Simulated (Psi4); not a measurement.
**Single-point calculation, with input and output: CH₄Si**

The run: single-point calculation of CH₄Si. Method and program: BP86/def2-SVP, RKS (Psi4 1.11).

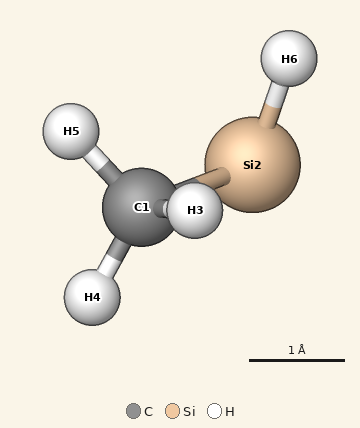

Figure 1. The structure (ball-and-stick view, seen at a tilt; atoms are numbered from 1 in the order of the input).

**Input file (input.in)**
```
memory 1600 MB

molecule m {
  0 1
  C     -0.39643242    -0.32019330    -0.65392272
  Si     1.51370275     0.76791100     2.16668250
  H     -2.40596718    -0.40353023    -0.14728714
  H      0.18654809    -2.15247176    -1.39601817
  H     -0.26509645     1.09332184    -2.16664848
  H      0.26871905     2.87238371     2.42640834
  units au
  symmetry c1
}

set basis def2-SVP

energy('bp86')
```

Hardware: 1 thread of Intel Xeon (Sapphire Rapids), 32 GiB of memory available, shared host.

Launched with:
```bash
psi4 -i input.in -o input.out -n 1
```

**Output**
```
Psi4 1.11 release

   => Loading Basis Set <=

    Name: DEF2-SVP
    Role: ORBITAL
    Keyword: BASIS

         ---------------------------------------------------------
                                   SCF
                              RKS Reference
                        1 Threads,   1525 MiB Core
         ---------------------------------------------------------

  ==> Geometry <==

    Molecular point group: c1
    Full point group: C1

    Geometry (in Bohr), charge = 0, multiplicity = 1:

       Center              X                  Y                   Z               Mass
    ------------   -----------------  -----------------  -----------------  -----------------
         C           -1.199882799707    -0.753344235930    -1.823623459033    12.000000000000
         SI           0.710252370293     0.334760064070     0.996981760967    27.976926534650
         H           -3.209417559707    -0.836681165930    -1.316987879033     1.007825032230
         H           -0.616902289707    -2.585622695930    -2.565718909033     1.007825032230
         H           -1.068546829707     0.660170904070    -3.336349219033     1.007825032230
         H           -0.534731329707     2.439232774070     1.256707600967     1.007825032230

  Running in c1 symmetry.

  Rotational constants: A =      3.52096  B =      0.41597  C =      0.39912 [cm^-1]
  Rotational constants: A = 105555.76776  B =  12470.42929  C =  11965.22546 [MHz]
  Nuclear repulsion =   49.556351443791542

  Charge       = 0
  Multiplicity = 1
  Electrons    = 24
  Nalpha       = 12
  Nbeta        = 12

  ==> Algorithm <==

  SCF Algorithm Type is DF.
  DIIS enabled.
  MOM disabled.
  Fractional occupation disabled.
  Guess Type is SAD.
  Energy threshold   = 1.00e-06
  Density threshold  = 1.00e-06
  Integral threshold = 1.00e-12

  ==> Primary Basis <==

  Basis Set: DEF2-SVP
    Blend: DEF2-SVP
    Number of shells: 26
    Number of basis functions: 52
    Number of Cartesian functions: 54
    Spherical Harmonics?: true
    Max angular momentum: 2

  ==> DFT Potential <==

   => LibXC <=

    Version 7.1.2

   => Composite Functional: BP86 <=

    BP86 GGA Exchange-Correlation Functional

    Deriv               =              1
    GGA                 =           TRUE
    Meta                =          FALSE

    Exchange Hybrid     =          FALSE
    MP2 Hybrid          =          FALSE

   => Exchange Functionals <=

    1.0000     XC_GGA_X_B88

   => Correlation Functionals <=

    1.0000     XC_GGA_C_P86

   => LibXC Density Thresholds  <==

    XC_GGA_C_P86:  1.00E-15
    XC_GGA_X_B88:  1.00E-15

   => Molecular Quadrature <=

    Radial Scheme          =       TREUTLER
    Pruning Scheme         =           NONE
    Nuclear Scheme         =       TREUTLER

    Blocking Scheme        =         OCTREE
    BS radius alpha        =              1
    Pruning alpha          =              1
    Radial Points          =             75
    Spherical Points       =            302
    Total Points           =         130076
    Total Blocks           =           1040
    Max Points             =            255
    Max Functions          =             52
    Weights Tolerance      =       1.00E-15

   => Loading Basis Set <=

    Name: (DEF2-SVP AUX)
    Role: JKFIT
    Keyword: DF_BASIS_SCF

  ==> Integral Setup <==

  DFHelper Memory: AOs need 0.007 GiB; user supplied 0.939 GiB.
  SCF_SUBTYPE=INCORE selected. In-core MEM_DF algorithm will be used.
  Using in-core AOs.

  ==> MemDFJK: Density-Fitted J/K Matrices <==

    J tasked:                   Yes
    K tasked:                    No
    wK tasked:                   No
    Memory [MiB]:               961
    Algorithm:                 Core
    Schwarz Cutoff:           1E-12
    Mask sparsity (%):       0.0740
    Fitting Condition:        1E-10

   => Auxiliary Basis Set <=

  Basis Set: (DEF2-SVP AUX)
    Blend: DEF2-UNIVERSAL-JKFIT
    Number of shells: 87
    Number of basis functions: 275
    Number of Cartesian functions: 324
    Spherical Harmonics?: true
    Max angular momentum: 4

  Cached 100.0% of DFT collocation blocks in 0.179 [GiB].

  Minimum eigenvalue in the overlap matrix is 1.2097826399E-02.
  Reciprocal condition number of the overlap matrix is 2.3075092363E-03.
    Using symmetric orthogonalization.

  ==> Pre-Iterations <==

  SCF Guess: Superposition of Atomic Densities via on-the-fly atomic UHF (no occupation information).

   -------------------------
    Irrep   Nso     Nmo
   -------------------------
     A         52      52
   -------------------------
    Total      52      52
   -------------------------

  ==> Iterations <==

                           Total Energy        Delta E     RMS |[F,P]|

   @DF-RKS iter SAD:  -329.43760333680393   -3.29438e+02   0.00000e+00
   @DF-RKS iter   1:  -329.48640369201547   -4.88004e-02   1.47319e-02 DIIS/ADIIS
   @DF-RKS iter   2:  -328.93732787201856    5.49076e-01   2.11693e-02 DIIS/ADIIS
   @DF-RKS iter   3:  -329.80504117954501   -8.67713e-01   1.96114e-03 DIIS/ADIIS
   @DF-RKS iter   4:  -329.81397407855860   -8.93290e-03   7.75824e-04 DIIS/ADIIS
   @DF-RKS iter   5:  -329.81561892185744   -1.64484e-03   1.07443e-04 DIIS/ADIIS
   @DF-RKS iter   6:  -329.81564191850424   -2.29966e-05   2.46740e-05 DIIS
   @DF-RKS iter   7:  -329.81564309443178   -1.17593e-06   3.72959e-06 DIIS
   @DF-RKS iter   8:  -329.81564314319883   -4.87670e-08   1.91800e-06 DIIS
   @DF-RKS iter   9:  -329.81564315505040   -1.18516e-08   5.50067e-07 DIIS
  Energy and wave function converged.

  ==> Post-Iterations <==

   Electrons on quadrature grid:
      Ntotal   =   23.9999950682 ; deviation = -4.932e-06

    Orbital Energies [Eh]
    ---------------------

    Doubly Occupied:

       1A    -65.437734     2A     -9.901723     3A     -5.056524
       4A     -3.478375     5A     -3.468307     6A     -3.464683
       7A     -0.631921     8A     -0.450557     9A     -0.366289
      10A     -0.366005    11A     -0.284601    12A     -0.189729

    Virtual:

      13A     -0.125252    14A      0.020080    15A      0.076667
      16A      0.099443    17A      0.107940    18A      0.115091
      19A      0.166658    20A      0.300773    21A      0.331509
      22A      0.338550    23A      0.369140    24A      0.379844
      25A      0.410133    26A      0.481274    27A      0.551486
      28A      0.556852    29A      0.577981    30A      0.622338
      31A      0.627044    32A      0.635889    33A      0.679228
      34A      0.808842    35A      0.958696    36A      1.158370
      37A      1.174849    38A      1.460054    39A      1.554283
      40A      1.572260    41A      1.680748    42A      1.683961
      43A      1.768811    44A      1.852237    45A      1.878978
      46A      2.155506    47A      2.192997    48A      2.334018
      49A      2.359212    50A      2.594892    51A      2.829118
      52A      2.835944

    Final Occupation by Irrep:
              A
    DOCC [    12 ]
    NA   [    12 ]
    NB   [    12 ]

  @DF-RKS Final Energy:  -329.81564315505040

   => Energetics <=

    Nuclear Repulsion Energy =             49.5563514437915416
    One-Electron Energy =                -552.7249232611984553
    Two-Electron Energy =                 201.1799046490717444
    DFT Exchange-Correlation Energy =     -27.8269759867152331
    Empirical Dispersion Energy =           0.0000000000000000
    VV10 Nonlocal Energy =                  0.0000000000000000
    Total Energy =                       -329.8156431550503953

Computation Completed

Properties will be evaluated at   0.000000,   0.000000,   0.000000 [a0]

Properties computed using the SCF density matrix

 Multipole Moments:

 ------------------------------------------------------------------------------------
     Multipole            Electronic (a.u.)      Nuclear  (a.u.)        Total (a.u.)
 ------------------------------------------------------------------------------------

 L = 1.  Multiply by 2.5417464519 to convert [e a0] to [Debye]
 Dipole X            :          2.2557916           -2.6853616           -0.4295700
 Dipole Y            :          0.2927469           -0.1563247            0.1364222
 Dipole Z            :          2.5957873           -2.9463445           -0.3505572
 Magnitude           :                                                    0.5709919

 ------------------------------------------------------------------------------------

	total time  =          2 seconds =       0.03 minutes

    Psi4 run time: 0:00:02.47
```

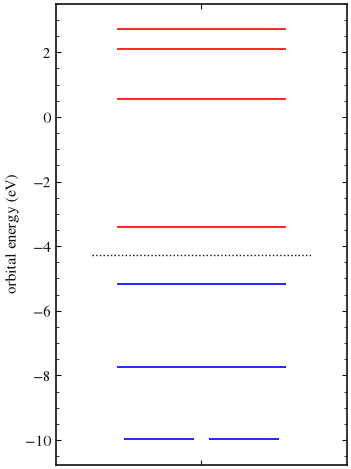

Figure 2. Orbital energies near the frontier; the dotted line parts filled from empty levels, and levels within 0.02 eV of each other stand side by side. Highest filled −5.16 eV, lowest empty −3.41 eV, 1.75 eV apart.

**Summary**

- outcome: converged
- total energy: −329.815643 hartree
- basis functions: 52
- HOMO: −5.16 eV
- LUMO: −3.41 eV
- dipole moment: 1.45 D
- wall time: 3.6 s
- peak memory: 0.39 GiB
